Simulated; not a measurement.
Single-point calculation, with input and output: EuGa2

- system: EuGa2 (P6/mmm, 3 atoms in the cell)
- method: DFT, PBEsol, plane waves, PAW, spin-polarised

The structure was built on a prototype by a generator; it need not be a known phase. Figures and captions count atoms from 1; the log counts them from 0 in places.

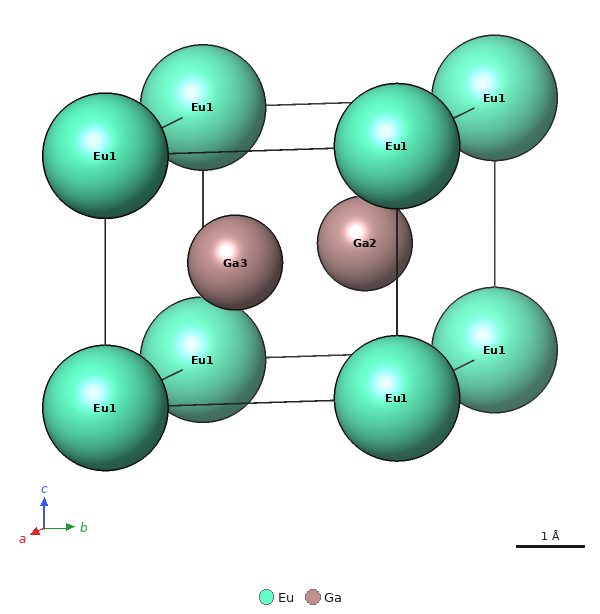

The structure (spheres-only view of the cell of the calculation, seen slightly off an axis; atoms are numbered from 1 in the order of the input). An atom can appear more than once, as a periodic image.

### Summary

```tsv
quantity	value
outcome	converged
space group (tolerance 0.01 Å)	P6/mmm (191)
electrons treated	43
free energy	−16152.6099 eV
Fermi energy	11.589 eV
gap on the k-point mesh	none (metallic)
net moment of the cell	7.10 μB
integrated absolute moment	7.15 μB
pressure	−0.04 GPa
largest force (length of the vector)	under 0.001 eV/Å
hardware	8 threads of Arm Neoverse V2, 24 GiB of memory available, shared host
wall time	3.2 s (CPU time 23 s)
peak memory	0.61 GiB
```

### Remarks

Settings chosen away from the usual ones: basis.xc_grid set to 4.

### Input
```yaml
crystal:
  lattice:
    - [4.4173942976, 0.0, 0.0]
    - [-2.2086971488, 3.8255756802, 0.0]
    - [0.0, 0.0, 3.8087698138]
  atoms:
    - { symbol: Eu, position: [0.0, 0.0, 0.0], spin: 7.44 }
    - { symbol: Ga, position: [0.3333333333, 0.6666666667, 0.5] }
    - { symbol: Ga, position: [0.6666666667, 0.3333333333, 0.5] }
basis:
  ecutwfc: 420
  xc_grid: 4
kpoints:
  mp_grid: { grid: [9, 9, 8] }
hamiltonian:
  xc: pbesol
scf:
  occupations: { method: gaussian, width: 0.05 }
  lower_state_search: "off"
output:
  forces: true
  eigenvalues: true
  stress: true
magnetization:
  spin_polarized: true
```

Launched with:
```bash
dft run input.yaml --threads 8 --pin off --max-ram 14336MiB --backend cpu --events-out ev --progress --plain --runs-dir out
```

### What the program printed
```
Engine: dft, aarch64-unknown-linux-gnu
Pseudopotentials: kind: paw
Pseudopotential: Eu, paw, valence charge 17, recommended cutoff 420 eV (normal), Eu.paw
Pseudopotential: Ga, paw, valence charge 13, recommended cutoff 420 eV (normal), Ga.paw
Functional definition: PBEsol
  exchange = pbesol_x
  correlation = pbesol_c
Crystal: 3 atoms, lattice volume = 64.365 Å³
Basis set: ecut = 420 eV, 1267 PW (Γ), exchange–correlation on 120×120×108 points (64 copies of the dense FFT grid, shifted against one another)
Bands: 31, of which v1, the nominal top of the filled ones, is band 22 counted from 1 (21 counted from 0)
Symmetry: 24 space group operations
Space group: P6/mmm (ITA 191), of the structure as read, at distance tolerance 4.0e-5 Å
Magnetic group: BNS 191.233 (UNI 1463), of the structure as read, at distance tolerance 4.0e-5 Å
k-points: 60 of 648
Non-local potential: Eu, projectors of the file, l = 0: 3, l = 1: 2, l = 2: 2, l = 3: 3
Non-local potential: Ga, projectors of the file, l = 0: 2, l = 1: 2, l = 2: 3, l = 3: 1
PAW form: soft (Blöchl's): semilocal exchange-correlation on the pseudo side does not see the compensation charge
PAW frozen core: Eu, regenerated for the run's functional, and the local potential with it (the file was generated under x = pbe(κ = 0.804, μ = 0.2195149727645171), c = pbe(β = 0.06672455060314922))
PAW frozen core: Ga, regenerated for the run's functional, and the local potential with it (the file was generated under x = pbe(κ = 0.804, μ = 0.2195149727645171), c = pbe(β = 0.06672455060314922))
PAW one-centre angular grid: Eu, 590 points (default); XC on 64 Gauss nodes
PAW one-centre angular grid: Ga, 590 points (default); XC on 64 Gauss nodes
Initial density: superposition of atomic densities (chi_scale 0.1, normalization cell)
Starting moments: Σ|m| = 7.44 μB on 1 of 3 sites
Initial wavefunctions: pseudopotential atomic-orbital guess
Functional: x = pbesol(κ = 0.804, μ = 0.12345679012345678), c = pbesol(β = 0.046)
SCF iter   1: F=—  HF=-16150.655120 eV  |F-HF|=—  |Δ(HF+E_count)|=         —  Δρ=2.35e-1 (↑2.35e-1 ↓1.83e-1)  dr2=2.50e0  dr2_m=2.56e1  M=7.678 μB ∫|m|=7.747 μB  β_m=1.00  ethr=3.10e-3  ⟨swp⟩=6.0  Hψ=15130  notcnv=0
preconditioner: auto → Kerker (q_TF=auto, 2.551 Å⁻¹)  [metal: Δε(μ)=0.023 eV  Ē_g=13.274 eV  σ=0.050 eV  W_gap=0.25  n_scr=20 (ndim 8)  ℏωp=29.6 eV  f_vac=0.000  D(μ)=1.25/eV (n_scr^D=8)]
spin=Collinear: Kerker preconditioning applied to the charge; magnetization (m = ρ↑ − ρ↓) channel mixes plain (no charge-response kernel on spin).
SCF iter   2: F=—  HF=-16144.744170 eV  |F-HF|=—  |Δ(HF+E_count)|=    5.91e0  Δρ=1.99e-2 (↑1.31e-2 ↓1.99e-2)  dr2=2.09e-1  dr2_m=1.01e-1  M=7.213 μB ∫|m|=7.283 μB  β_m=0.30  ethr=3.10e-3  ⟨swp⟩=3.0  Hψ=10115  notcnv=0  defer=202
SCF iter   3: F=—  HF=-16148.590395 eV  |F-HF|=—  |Δ(HF+E_count)|=    3.85e0  Δρ=2.94e-2 (↑2.94e-2 ↓1.04e-2)  dr2=4.57e-1  dr2_m=1.78e-1  M=7.316 μB ∫|m|=7.385 μB  β_m=1.00  ethr=4.87e-4  ⟨swp⟩=2.3  Hψ=6607  notcnv=0  defer=207
SCF iter   4: F=—  HF=-16150.436352 eV  |F-HF|=—  |Δ(HF+E_count)|=    1.85e0  Δρ=7.55e-2 (↑7.55e-2 ↓6.14e-3)  dr2=3.29e0  dr2_m=8.84e-1  M=6.550 μB ∫|m|=6.606 μB  β_m=0.30  ethr=4.87e-4  ⟨swp⟩=3.4  Hψ=8090  notcnv=0  defer=207
SCF iter   5: F=—  HF=-16151.478845 eV  |F-HF|=—  |Δ(HF+E_count)|=    1.04e0  Δρ=1.17e-2 (↑1.17e-2 ↓4.97e-3)  dr2=3.18e-2  dr2_m=3.83e-2  M=7.132 μB ∫|m|=7.186 μB  β_m=1.00  ethr=4.87e-4  ⟨swp⟩=3.0  Hψ=7365  notcnv=0  defer=200
SCF iter   6: F=—  HF=-16151.990511 eV  |F-HF|=—  |Δ(HF+E_count)|=   5.12e-1  Δρ=2.97e-3 (↑2.97e-3 ↓1.79e-3)  dr2=1.00e-2  dr2_m=4.59e-4  M=7.114 μB ∫|m|=7.165 μB  β_m=1.00  ethr=7.39e-5  ⟨swp⟩=2.4  Hψ=7334  notcnv=0  defer=195
SCF iter   7: F=—  HF=-16152.335865 eV  |F-HF|=—  |Δ(HF+E_count)|=   3.45e-1  Δρ=3.01e-3 (↑3.01e-3 ↓1.25e-3)  dr2=2.94e-3  dr2_m=2.54e-3  M=7.084 μB ∫|m|=7.132 μB  β_m=0.30  ethr=2.33e-5  ⟨swp⟩=2.5  Hψ=7289  notcnv=0  defer=195
Mixer restart at iter 7: flushing history
spin-set hold released at iteration 7 (site moments contracting): the magnetisation degrees of freedom join the quasi-Newton model from the next iteration; the mixer history was flushed
SCF iter   8: F=—  HF=-16152.475728 eV  |F-HF|=—  |Δ(HF+E_count)|=   1.40e-1  Δρ=3.13e-3 (↑3.13e-3 ↓1.48e-3)  dr2=1.01e-2  dr2_m=6.99e-4  M=7.114 μB ∫|m|=7.163 μB  β_m=0.65  ethr=6.84e-6  ⟨swp⟩=2.0  Hψ=6434  notcnv=0  defer=193
SCF iter   9: F=—  HF=-16152.720610 eV  |F-HF|=—  |Δ(HF+E_count)|=   2.45e-1  Δρ=6.17e-2 (↑6.17e-2 ↓4.12e-3)  dr2=2.22e0  dr2_m=5.83e-1  M=6.633 μB ∫|m|=6.679 μB  β_m=0.38  ethr=6.84e-6  ⟨swp⟩=3.6  Hψ=9715  notcnv=0  defer=193  recentre
SCF iter  10: F=—  HF=-16152.608702 eV  |F-HF|=—  |Δ(HF+E_count)|=   1.12e-1  Δρ=9.70e-4 (↑8.85e-4 ↓9.70e-4)  dr2=1.39e-3  dr2_m=1.45e-4  M=7.101 μB ∫|m|=7.148 μB  β_m=0.49  ethr=6.84e-6  ⟨swp⟩=3.3  Hψ=9129  notcnv=0  defer=187
SCF iter  11: F=—  HF=-16152.609820 eV  |F-HF|=—  |Δ(HF+E_count)|=   1.12e-3  Δρ=1.41e-3 (↑1.41e-3 ↓4.45e-4)  dr2=5.94e-4  dr2_m=4.96e-4  M=7.091 μB ∫|m|=7.137 μB  β_m=0.75  ethr=3.22e-6  ⟨swp⟩=2.0  Hψ=5731  notcnv=0  defer=187
SCF iter  12: F=—  HF=-16152.609874 eV  |F-HF|=—  |Δ(HF+E_count)|=   5.34e-5  Δρ=7.46e-4 (↑7.46e-4 ↓1.50e-4)  dr2=2.27e-4  dr2_m=1.15e-4  M=7.097 μB ∫|m|=7.143 μB  β_m=0.87  ethr=1.38e-6  ⟨swp⟩=1.1  Hψ=3568  notcnv=0  defer=187
SCF iter  13: F=—  HF=-16152.609885 eV  |F-HF|=—  |Δ(HF+E_count)|=   1.09e-5  Δρ=6.42e-4 (↑6.42e-4 ↓5.52e-5)  dr2=2.46e-4  dr2_m=6.50e-5  M=7.098 μB ∫|m|=7.144 μB  β_m=0.94  ethr=5.29e-7  ⟨swp⟩=1.0  Hψ=3533  notcnv=0  defer=187
SCF iter  14: F=—  HF=-16152.609875 eV  |F-HF|=—  |Δ(HF+E_count)|=   1.00e-5  Δρ=4.02e-4 (↑4.02e-4 ↓4.28e-5)  dr2=1.02e-4  dr2_m=2.44e-5  M=7.099 μB ∫|m|=7.145 μB  β_m=0.67  ethr=5.29e-7  ⟨swp⟩=1.0  Hψ=3533  notcnv=0  defer=187
SCF iter  15: F=—  HF=-16152.609868 eV  |F-HF|=—  |Δ(HF+E_count)|=   6.91e-6  Δρ=1.95e-4 (↑1.95e-4 ↓2.35e-5)  dr2=2.56e-5  dr2_m=5.78e-6  M=7.100 μB ∫|m|=7.146 μB  β_m=0.41  ethr=2.38e-7  ⟨swp⟩=1.0  Hψ=3533  notcnv=0  defer=187
SCF iter  16: F=—  HF=-16152.609871 eV  |F-HF|=—  |Δ(HF+E_count)|=   2.71e-6  Δρ=4.89e-5 (↑4.89e-5 ↓9.68e-6)  dr2=1.68e-6  dr2_m=4.03e-7  M=7.100 μB ∫|m|=7.147 μB  β_m=0.51  ethr=5.95e-8  ⟨swp⟩=1.0  Hψ=3579  notcnv=0  defer=187
SCF iter  17: F=-16152.609870 eV  HF=-16152.609870 eV  |F-HF|=7.17e-10  |Δ(HF+E_count)|=   7.40e-8  Δρ=2.65e-6 (↑2.65e-6 ↓2.62e-6)  dr2=7.09e-9  dr2_m=2.72e-9  M=7.100 μB ∫|m|=7.147 μB  ethr=2.33e-10  ⟨swp⟩=10.0  Hψ=17307  notcnv=0
SCF 1 converged in 17 iterations: F = -16152.609870 eV  dr2 = 7.09e-9
  greatest PAW one-centre occupation: 1.000 electrons in one spin orbital (limit 2), on the Eu atom at site 0 (counted from 0), in its partial waves of l = 0
```

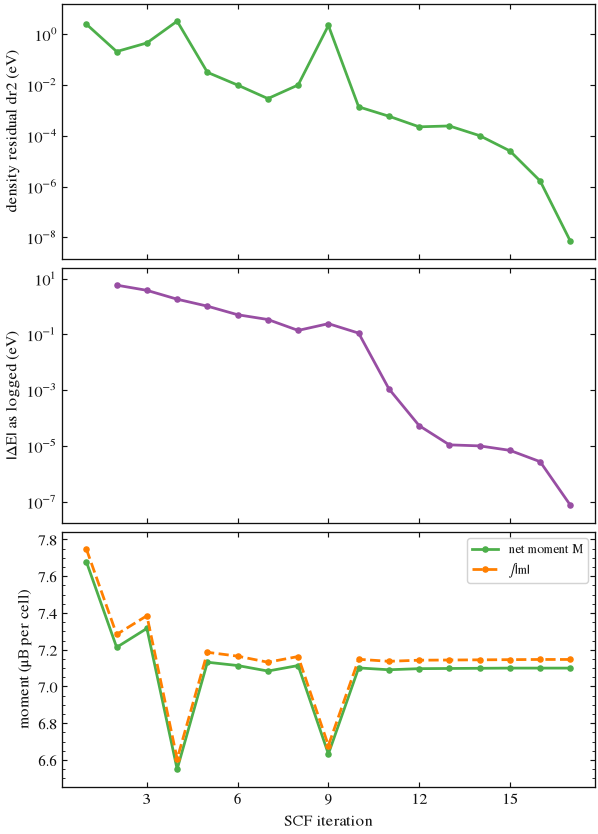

Convergence of the self-consistent field: density residual dr2, size of the energy change and magnetic moment against the SCF iteration. The residual falls unevenly and jumps up by a factor of two or more 4 times on the way down. The net moment goes from 7.7 to 7.1 μB per cell.

```
SCF converged after 17 iterations
Magnetization: 7.1003 μB (25.0502 up, 17.9498 down)
Absolute magnetization: 7.1459 μB (∫|ρ↑−ρ↓|, with the PAW one-centre terms)
Spin contamination: 0.0242 ħ² per cell (⟨S²⟩ above its minimum at these occupations)
Per-site moments (μB) at R_I (Å): [(6.731525851152637, 1.3129648423505758), (0.006109630811079789, 1.0520333120624412), (0.00610963081107998, 1.0520333120624412)]
Free energy (F): -16152.609870 eV
Harris-Foulkes:  -16152.609870 eV  (|F-HF|=7.17e-10)
Internal energy: -16152.607485 eV  (E = F + TS)
E sigma→0 (E₀):  -16152.608678 eV
Entropy (-TS):   -0.002386 eV (-0.795 meV/atom)
Fermi energy:    11.588645 eV
--- Per-component energies (eV) ---
  E_band       = -19.342453
  E_kinetic    = 591.314447
  E_local      = -5373.143971  (includes V_loc(G=0)·N_el)
  E_nonlocal   = 1311.247126
  E_hartree    = 2402.812850
  E_xc         = -318.024291
  E_vxc        = -324.971469  (∫ρ·V_xc dr)
  E_paw        = -10175.231191  (= ΣΔE_a)
  E_vpaw       = -1029.413660  (= ΣTr[D̂ρ^β])
  E_aug_tail   = -0.000252  (compensation charges beyond the density's cutoff)
  E_ewald      = -4593.894990
  E_core_change = 2.312787  (= ΣΔE_core)
  E_smearing   = -0.002386  (= −TS)
  E_closure    = -0.000000  (closes the sum)
  Σ components = -16152.609870   (vs F -16152.609870, Δ=0.00e0)
--- Forces (eV/Å), atoms counted from 1 ---
  atom   1  Eu     0.00000000    -0.00000000     0.00000000
  atom   2  Ga    -0.00000000    -0.00000000     0.00000000
  atom   3  Ga    -0.00000000     0.00000000     0.00000000
  max |Σ_I F_I| component: 5.55e-17 eV/Å
--- Stress (GPa, compression-positive) ---
       -0.035346      -0.000000       0.000000
        0.000000      -0.035346       0.000000
        0.000000       0.000000      -0.041389
  P = ⅓ Tr σ = -0.0374 GPa (-0.374 kbar)
--- Band table (eV; the first three rows and the last of 120) ---
  k-point 0 ↑: bands = ["-29.4818", "-8.1976", "-8.1976", "-8.1550", "-3.2495", "-3.1523", "-3.1523", "-3.1452", "-3.1452", "-2.9975", "-2.9975", "-2.9569", "-2.9569", "-2.9342", "1.9992", "10.1309", "10.1309", "10.5637", "11.0962", "11.1789", "11.1789", "11.2854", "11.2854", "11.3441", "11.5465", "12.1018", "13.1781", "15.2949", "15.2949", "15.5173", "15.5173"]
  k-point 1 ↑: bands = ["-29.4794", "-8.2145", "-8.1914", "-8.1914", "-3.2435", "-3.1527", "-3.1527", "-3.1477", "-3.1477", "-3.0022", "-3.0022", "-2.9540", "-2.9540", "-2.9292", "2.1787", "10.2465", "10.2465", "10.6483", "10.6814", "11.1886", "11.1886", "11.3054", "11.3258", "11.3258", "11.3445", "12.1364", "13.2941", "13.9915", "13.9915", "17.0873", "17.0873"]
  k-point 2 ↑: bands = ["-29.4735", "-8.3540", "-8.1765", "-8.1765", "-3.2293", "-3.1568", "-3.1568", "-3.1504", "-3.1504", "-3.0118", "-3.0118", "-2.9487", "-2.9487", "-2.9170", "2.6657", "9.2909", "10.5214", "10.5214", "10.8615", "11.2216", "11.2216", "11.2280", "11.3454", "11.5114", "11.5114", "12.2632", "12.9101", "12.9101", "14.2395", "15.7796", "15.7796"]
  k-point 59 ↓: bands = ["-26.4505", "-6.2912", "-6.0209", "-6.0209", "-3.3328", "-3.2075", "-3.2075", "-3.1923", "-3.0254", "-3.0254", "-2.9227", "-2.9105", "-2.9105", "-2.7612", "5.3575", "5.3575", "9.9427", "10.6913", "10.6913", "14.7790", "15.1061", "15.1061", "15.7064", "15.9196", "15.9494", "15.9494", "16.2030", "16.6269", "16.6269", "18.0917", "18.0917"]
```

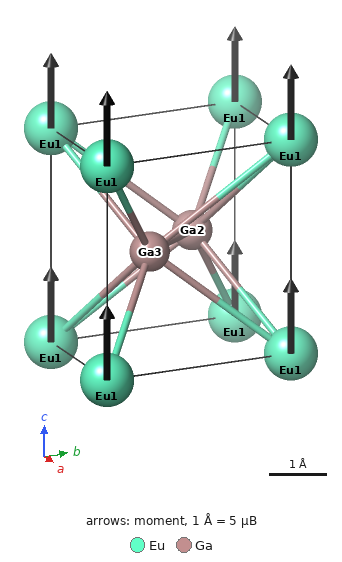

Magnetic moments of the sites as black arrows (ball-and-stick view of the cell of the calculation, seen slightly off an axis; atoms are numbered from 1 in the order of the input); small moments hardly show. The run is collinear, so the axis drawn is arbitrary. Site moments: Eu1 (6.73 μB). They are counted near the atoms and needn't add up to the moment of the cell.

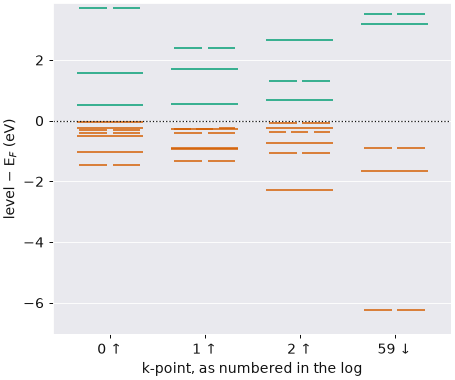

Kohn–Sham levels near the Fermi level (dotted) at the few k-points that the log prints; levels within 0.02 eV of each other stand side by side. The system is metallic on the full mesh.
